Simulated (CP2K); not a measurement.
**NEXAFS of trifluoromethyloxirane from linear-response TDDFT**

Wanted: line positions and strengths at the C K edge of trifluoromethyloxirane.

Calculated with CP2K 2026.2; linear-response TDDFT with core-valence separation, all-electron GAPW.

## Step 1: Set-up

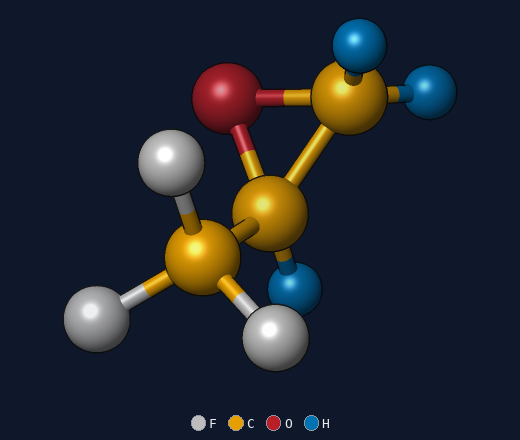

The cell as given, from a free direction (fluorine light grey, carbon orange, oxygen red, hydrogen blue).

Bond lengths: F1–C2 1.353 Å, C2–F3 1.355 Å, C2–F4 1.352 Å, C2–C5 1.482 Å, C5–C6 1.507 Å, C5–O7 1.436 Å, C6–O7 1.437 Å, C5–H8 1.080 Å, C6–H9 1.084 Å, C6–H10 1.083 Å. Angles: F1–C2–F3 107.5°, F1–C2–F4 108.1°, F1–C2–C5 112.5°, F3–C2–F4 107.6°, F3–C2–C5 109.9°, F4–C2–C5 111.0°, C2–C5–C6 121.6°, C2–C5–O7 116.9°, C2–C5–H8 112.2°, C6–C5–O7 58.4°, C6–C5–H8 119.5°, O7–C5–H8 118.1°, C5–C6–O7 58.4°, C5–C6–H9 119.1°.

## Step 2: Geometry

The start structure is a rough guess, built from the bonding pattern.

The input, run.inp:

```
&GLOBAL
  PROJECT mol
  RUN_TYPE GEO_OPT
  PRINT_LEVEL LOW
  PREFERRED_DIAG_LIBRARY SCALAPACK
&END GLOBAL
&MOTION
  &GEO_OPT
    OPTIMIZER BFGS
    MAX_ITER 60
    MAX_FORCE 6.0E-4
    MAX_DR 6.0E-3
    RMS_DR 3.0E-3
  &END GEO_OPT
&END MOTION
&FORCE_EVAL
  &DFT
    BASIS_SET_FILE_NAME BASIS_MOLOPT_UZH
    POTENTIAL_FILE_NAME POTENTIAL_UZH
    CHARGE 0
    &MGRID
      CUTOFF 320
      REL_CUTOFF 40
    &END MGRID
    &SCF
      EPS_SCF 1.0E-6
      MAX_SCF 60
    &END SCF
    &XC
      &XC_FUNCTIONAL PBE
      &END XC_FUNCTIONAL
    &END XC
  &END DFT
  &SUBSYS
    &CELL
      ABC 12 12 12
      PERIODIC XYZ
    &END CELL
    &TOPOLOGY
      &CENTER_COORDINATES
      &END CENTER_COORDINATES
    &END TOPOLOGY
    &COORD
      F     1.153500    0.759600    1.258500
      C     1.190400    0.226100    0.015800
      F     1.473700    1.228600   -0.849900
      F     2.213700   -0.656700   -0.033300
      C    -0.087400   -0.421400   -0.362700
      C    -1.405800    0.043200    0.199500
      O    -0.770300   -1.158900    0.663200
      H    -0.052600   -0.844800   -1.355100
      H    -1.421600    0.890400    0.874800
      H    -2.293500   -0.066200   -0.410800
    &END COORD
    &KIND F
      BASIS_SET TZV2P-MOLOPT-PBE-GTH-q7
      POTENTIAL GTH-PBE-q7
    &END KIND
    &KIND C
      BASIS_SET TZV2P-MOLOPT-PBE-GTH-q4
      POTENTIAL GTH-PBE-q4
    &END KIND
    &KIND O
      BASIS_SET TZV2P-MOLOPT-PBE-GTH-q6
      POTENTIAL GTH-PBE-q6
    &END KIND
    &KIND H
      BASIS_SET TZV2P-MOLOPT-PBE-GTH-q1
      POTENTIAL GTH-PBE-q1
    &END KIND
  &END SUBSYS
&END FORCE_EVAL
```

Command:

```console
> OMP_NUM_THREADS=2 cp2k.psmp -i run.inp -o run.out
```

Numbers of over 12 decimals in the logs are rounded to 6 here.

Output:

```text
 [... set-up and first SCF ...]
    15 DIIS/Diag.  0.91E-06    1.1     0.00000061      -107.5633501289 -6.82E-12
  *** SCF run converged in    15 steps ***
  Electronic density on regular grids:        -42.0000003942       -0.0000003942
  Core density on regular grids:               41.9999999984       -0.0000000016
  Total charge density on r-space grids:       -0.0000003958
  Total charge density g-space grids:          -0.0000003958
  Overlap energy of the core charge distribution:               1.24992e-06
[...]
Total charge density on r-space grids:        0.0000046053
  Total charge density g-space grids:           0.0000046053
  Overlap energy of the core charge distribution:               9.50482e-07
  Self energy of the core charge distribution:               -278.815565
  Core Hamiltonian energy:                                     80.050013
  Hartree energy:                                             114.944710
  Exchange-correlation energy:                                -23.747061
  Total energy:                                              -107.567902
 ENERGY| Total FORCE_EVAL ( QS ) energy [hartree]           -107.567902
```

Run time: 5.5 min. Hardware: 2 threads of Arm Neoverse V1, shared host; peak memory 1 GiB.

The optimisation converged. Bond lengths (Å): F1–C2 1.356, C2–F3 1.371, C2–F4 1.362, C2–C5 1.515, C5–C6 1.472, C5–O7 1.435, C6–O7 1.451, C–H 1.092 to 1.094.

## Step 3: C K edge, PBEh(45%), aug-cc-pVDZ

One atom of each bonding pattern is excited: C2 (bonded to C and 3 F), C5 (bonded to 2 C, O and H) and C6 (bonded to C, O and 2 H).

The input, run.inp:

```
&GLOBAL
  PROJECT mol
  RUN_TYPE ENERGY
  PRINT_LEVEL LOW
  PREFERRED_DIAG_LIBRARY SCALAPACK
&END GLOBAL
&FORCE_EVAL
  &DFT
    BASIS_SET_FILE_NAME EMSL_BASIS_SETS
    POTENTIAL_FILE_NAME POTENTIAL
    AUTO_BASIS RI_XAS MEDIUM
    CHARGE 0
    &MGRID
      CUTOFF 300
      REL_CUTOFF 50
      NGRIDS 5
    &END MGRID
    &QS
      METHOD GAPW
    &END QS
    &POISSON
      PERIODIC NONE
      PSOLVER WAVELET
    &END POISSON
    &SCF
      SCF_GUESS ATOMIC
      EPS_SCF 1.0E-07
      MAX_SCF 60
    &END SCF
    &XC
      &XC_FUNCTIONAL
        &HYB_GGA_XC_PBEH
          _BETA 0.45
        &END HYB_GGA_XC_PBEH
      &END XC_FUNCTIONAL
      &HF
        FRACTION 0.45
        &MEMORY
          MAX_MEMORY 4800
        &END MEMORY
      &END HF
    &END XC
    &XAS_TDP
      &DONOR_STATES
        DEFINE_EXCITED BY_INDEX
        ATOM_LIST 2 5 6
        STATE_TYPES 1s 1s 1s
        N_SEARCH 7
        LOCALIZE
      &END DONOR_STATES
      TAMM_DANCOFF T
      N_EXCITED 30
      GRID C 150 200
      &KERNEL
        RI_REGION 3
        &XC_FUNCTIONAL
          &HYB_GGA_XC_PBEH
            _BETA 0.45
          &END HYB_GGA_XC_PBEH
        &END XC_FUNCTIONAL
        &EXACT_EXCHANGE
          FRACTION 0.45
        &END EXACT_EXCHANGE
      &END KERNEL
    &END XAS_TDP
    &LOCALIZE
    &END LOCALIZE
  &END DFT
  &SUBSYS
    &CELL
      ABC 13 13 13
      PERIODIC NONE
    &END CELL
    &TOPOLOGY
      &CENTER_COORDINATES
      &END CENTER_COORDINATES
    &END TOPOLOGY
    &COORD
      F     1.156654    0.781291    1.265224
      C     1.191272    0.235221    0.024233
      F     1.512712    1.222634   -0.871372
      F     2.226785   -0.649596    0.016078
      C    -0.118250   -0.415162   -0.373398
      C    -1.396920    0.060458    0.179155
      O    -0.794059   -1.177079    0.638106
      H    -0.081192   -0.866912   -1.369038
      H    -1.395461    0.869396    0.912352
      H    -2.301541   -0.060250   -0.421341
    &END COORD
    &KIND F
      BASIS_SET aug-cc-pVDZ
      POTENTIAL ALL
    &END KIND
    &KIND C
      BASIS_SET aug-cc-pVDZ
      POTENTIAL ALL
    &END KIND
    &KIND O
      BASIS_SET aug-cc-pVDZ
      POTENTIAL ALL
    &END KIND
    &KIND H
      BASIS_SET aug-cc-pVDZ
      POTENTIAL ALL
    &END KIND
  &END SUBSYS
&END FORCE_EVAL
```

Output:

```text
[banner, memory and clock lines left out]
 [... set-up lines ...]
 [... banner ...]
 TOTAL NUMBERS AND MAXIMUM NUMBERS
  Total number of            - Atomic kinds:                                   4
                             - Atoms:                                         10
                             - Shell sets:                                    71
                             - Shells:                                        78
                             - Primitive Cartesian functions:                140
                             - Cartesian basis functions:                    202
                             - Spherical basis functions:                    188
  Maximum angular momentum of the orbital basis functions:                     2
 SCF PARAMETERS         Density guess:                                    ATOMIC
                        max_scf:                                              60
                        max_scf_history:                                       0
                        max_diis:                                              4
                        eps_scf:                                        1.00E-07
                        eps_scf_history:                                0.00E+00
                        eps_diis:                                       1.00E-01
                        eps_eigval:                                     1.00E-05
                        level_shift [a.u.]:                             0.000000
                        Mixing method:                           DIRECT_P_MIXING
                        No outer SCF
 Extrapolation method: initial_guess
 Number of electrons:                                                         56
 Number of occupied orbitals:                                                 28
 Number of molecular orbitals:                                                28
 Number of orbital functions:                                                188
 Number of independent orbital functions:                                    188
 SCF WAVEFUNCTION OPTIMIZATION
  Step     Update method      Time    Convergence         Total energy    Change
     1 P_Mix/Diag. 0.40E+00   16.4     0.78774700      -491.9407571853 -4.92E+02
     2 P_Mix/Diag. 0.40E+00    3.1     0.44403689      -491.1401847439  8.01E-01
     3 P_Mix/Diag. 0.40E+00    3.1     0.25472071      -490.7795595754  3.61E-01
     4 P_Mix/Diag. 0.40E+00    3.1     0.14853238      -490.6090963365  1.70E-01
     5 P_Mix/Diag. 0.40E+00    3.1     0.08729939      -490.5238842983  8.52E-02
     6 DIIS/Diag.  0.45E-02    3.1     0.05609176      -490.4790974005  4.48E-02
     7 DIIS/Diag.  0.92E-03    3.1     0.00022214      -490.4213882600  5.77E-02
     8 DIIS/Diag.  0.86E-03    3.1     0.00409719      -490.4213886998 -4.40E-07
     9 DIIS/Diag.  0.97E-03    3.0     0.00086354      -490.4213897892 -1.09E-06
    10 DIIS/Diag.  0.78E-04    3.0     0.00015958      -490.4213914378 -1.65E-06
    11 DIIS/Diag.  0.78E-05    2.9     0.00002616      -490.4213914617 -2.39E-08
    12 DIIS/Diag.  0.48E-05    3.0     0.00000279      -490.4213914621 -3.65E-10
    13 DIIS/Diag.  0.56E-05    3.0     0.00000190      -490.4213914621 -5.74E-12
    14 DIIS/Diag.  0.66E-06    3.0     0.00000027      -490.4213914621 -1.98E-11
    15 DIIS/Diag.  0.29E-06    3.0     0.00000012      -490.4213914621 -2.84E-13
    16 DIIS/Diag.  0.44E-07    3.1     0.00000004      -490.4213914621 -3.41E-13
  *** SCF run converged in    16 steps ***
  Electronic density on regular grids:        -39.3532159506       16.6467840494
  Core density on regular grids:               56.0000000000        0.0000000000
  Hard and soft densities (Lebedev):         -213.7478215770     -197.1010410166
  Total Rho_soft + Rho1_hard - Rho1_soft      -55.9999965110
  Total charge density (r-space):               0.0000034890
  Total Rho_soft + Rho0_soft (g-space):         0.0000031565
  Overlap energy of the core charge distribution:               2.78856e-06
  Self energy of the core charge distribution:               -478.169951
  Core Hamiltonian energy:                                    -41.486751
  Hartree energy:                                             118.101807
  Exchange-correlation energy:                                -12.062300
  Hartree-Fock Exchange energy:                               -24.726766
  GAPW| Exc from hard and soft atomic rho1:                   -20.053127
  GAPW| local Eh = 1 center integrals:                        -32.024306
  Total energy:                                              -490.421391
  !===========================================================================!
  !                              XAS TDP                                      !
  !    Starting TDDFPT driven X-rays absorption spectroscopy calculations     !
  !===========================================================================!
  # Create and initialize the XAS_TDP environment
 LOCALIZE| The spread relative to a set of orbitals is computed
 LOCALIZE| Orbitals to be localized: Those with index between          1 and        7
 LOCALIZE| Spread defined by the Berry phase operator
 LOCALIZE| Optimal unitary transformation generated by Jacobi algorithm
  XAS_TDP| Reference calculation: Restricted Closed-Shell Kohn-Sham
  XAS_TDP| Tamm-Dancoff Approximation (TDA): On
  XAS_TDP| Transition Dipole Representation: VELOCITY
  XAS_TDP| EPS_PGF_XAS: 1.0E-05 (= EPS_PGF_ORB)
  XAS_TDP| EPS_FILTER: 1.0E-10
  XAS_TDP| Radial Grid(s) Info: Kind,  na,  nr
                                   C, 150, 200
  XAS_TDP| RI Region's Radius:  3.00 Ang
  XAS_TDP| XC Kernel Functional(s) used for the kernel:
 [... set-up lines ...]
  XAS_TDP| Exact Exchange Kernel: Yes
  EXACT_EXCHANGE| Scale: 0.450
  EXACT_EXCHANGE| Potential : Coulomb
  EXACT_EXCHANGE| EPS_SCREENING: 1.0E-08
  XAS_TDP| Overlap matrix occupation:  1.00
  # Localizing core orbitals for better identification
    Spread Functional     sum_in -w_i ln(|z_in|^2)    sum_in w_i(1-|z_in|^2)
                          sum_in w_i(1-|z_in|^2)/n
    Initial Spread (Berry) :                 0.4778880821        0.4774758079
                                             0.0682108297
    Localization by iterative Jacobi rotation
    Localization  for spin   1 converged in      2 iterations
    Spread Functional     sum_in -w_i ln(|z_in|^2)    sum_in w_i(1-|z_in|^2)
                          sum_in w_i(1-|z_in|^2)/n
    Total Spread (Berry) :                   0.4739161630        0.4735117506
                                             0.0676445358
  # Diagonalize localized MOs wrt the KS matrix in the subspace of each excited
    atom for better donor state identification.
  # Assign the relevant subset of the    7  lowest energy MOs to excited atoms
                    Associated    Associated        Distance to   MO spread (Ang^2)
  Spin  MO index    atom index     atom kind    MO center (Ang)   -w_i ln(|z_ij|^2)
     1         5             2             C          1.636E-04           2.751E-02
     1         6             5             C          1.140E-04           2.756E-02
     1         7             6             C          1.315E-04           2.755E-02
  # Integrating the xc kernel on the atomic grids ...
      Excited atom, natoms in RI_REGION:
                 2                    9
                 5                   10
                 6                    8
  # Computing the RI 3-center Coulomb integrals ...
  # Computing the RI 3-center Exchange integrals for batch    1(/   2) of 2 atoms of kind: C
  # Start of calculations for donor state of type 1s for atom   5 of kind C
    The following localized MO(s) have been associated with the donor state(s)
    based on the overlap with the components of a minimal STO basis:
                                             Spin   MO index     overlap(sum)
                                                1          6          0.98992
    The next best overlap for spin 1 is 0.00000 for MO with index    1
    Mulliken population analysis retricted to the associated MO(s) yields:
                                                  Spin  MO index     charge
                                                     1         6      0.990
    Calculations done:
    First singlet XAS excitation energy (eV):                285.044151
  # Start of calculations for donor state of type 1s for atom   6 of kind C
    The following localized MO(s) have been associated with the donor state(s)
    based on the overlap with the components of a minimal STO basis:
                                             Spin   MO index     overlap(sum)
                                                1          7          0.99241
    The next best overlap for spin 1 is 0.00000 for MO with index    1
    Mulliken population analysis retricted to the associated MO(s) yields:
                                                  Spin  MO index     charge
                                                     1         7      0.992
    Calculations done:
    First singlet XAS excitation energy (eV):                284.603390
  # Computing the RI 3-center Exchange integrals for batch    2(/   2) of 1 atoms of kind: C
  # Start of calculations for donor state of type 1s for atom   2 of kind C
    The following localized MO(s) have been associated with the donor state(s)
    based on the overlap with the components of a minimal STO basis:
                                             Spin   MO index     overlap(sum)
                                                1          5          0.99436
    The next best overlap for spin 1 is 0.00000 for MO with index    1
    Mulliken population analysis retricted to the associated MO(s) yields:
                                                  Spin  MO index     charge
                                                     1         5      0.994
    Calculations done:
    First singlet XAS excitation energy (eV):                289.729902
  !===========================================================================!
  !     End of TDDFPT driven X-rays absorption spectroscopy calculations      !
  !===========================================================================!
 ENERGY| Total FORCE_EVAL ( QS ) energy [hartree]           -490.421391
```

The job ended after 79 s (2 threads; peak memory 1.9 GiB; 2.3 min of CPU time).

188 basis functions. The leading line of an atom is its first one with 35 % of the strongest within 2.5 eV of its lowest line over the strength cut. The first lines with a strength over 0.0015, states within 0.01 eV together:

| atom | energy (eV) | states | strength, one atom |
| --- | --- | --- | --- |
| C2 (bonded to C and 3 F) | 289.73 | 1 | 0.0751 |
|  | 290.08 | 1 | 0.0826 |
|  | 291.77 | 1 | 0.0190 |
|  | 292.31 | 1 | 0.0247 |
|  | 292.81 | 1 | 0.0050 |
|  | 293.09 | 1 | 0.0311 |
|  | 293.61 | 1 | 0.0096 |
| C5 (bonded to 2 C, O and H) | 285.04 | 1 | 0.0462 |
|  | 286.32 | 1 | 0.0192 |
|  | 286.71 | 1 | 0.0123 |
|  | 287.42 | 1 | 0.0049 |
|  | 287.95 | 1 | 0.0020 |
|  | 288.37 | 1 | 0.0019 |
|  | 288.82 | 1 | 0.0150 |
| C6 (bonded to C, O and 2 H) | 284.60 | 1 | 0.0512 |
|  | 285.95 | 1 | 0.0081 |
|  | 286.27 | 1 | 0.0161 |
|  | 286.53 | 1 | 0.0219 |
|  | 287.32 | 1 | 0.0050 |
|  | 288.14 | 1 | 0.0018 |
|  | 288.45 | 1 | 0.0085 |

On this uncorrected scale the thresholds (GW2X ionisation energy less its shift, from the run below) lie at C2 293.4, C5 288.7 and C6 288.3 eV; lines above them are discretised continuum.

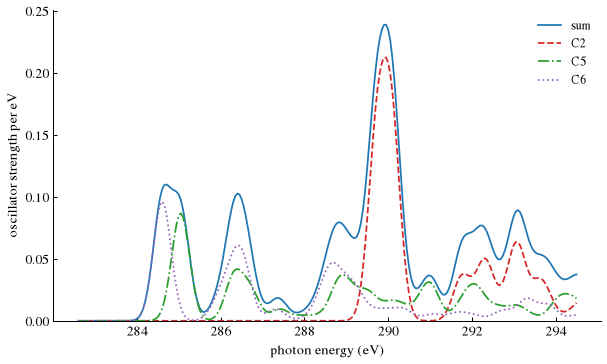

The C K spectrum of all atoms, Gaussian full width 0.5 eV.

[end of part 1 of 3]

[Banner, clock and machine lines of the logs are left out without a mark of their own.]

[Logs are printed without paths, hosts, clocks, repeated set-up lines and the standing remarks that a program may print on its own settings, such as how far it seeks lower states.]

[Hosts, paths, dates, database ids (printed as entryN), source tags and the programs' standing remarks are cut or masked in the printed files.]
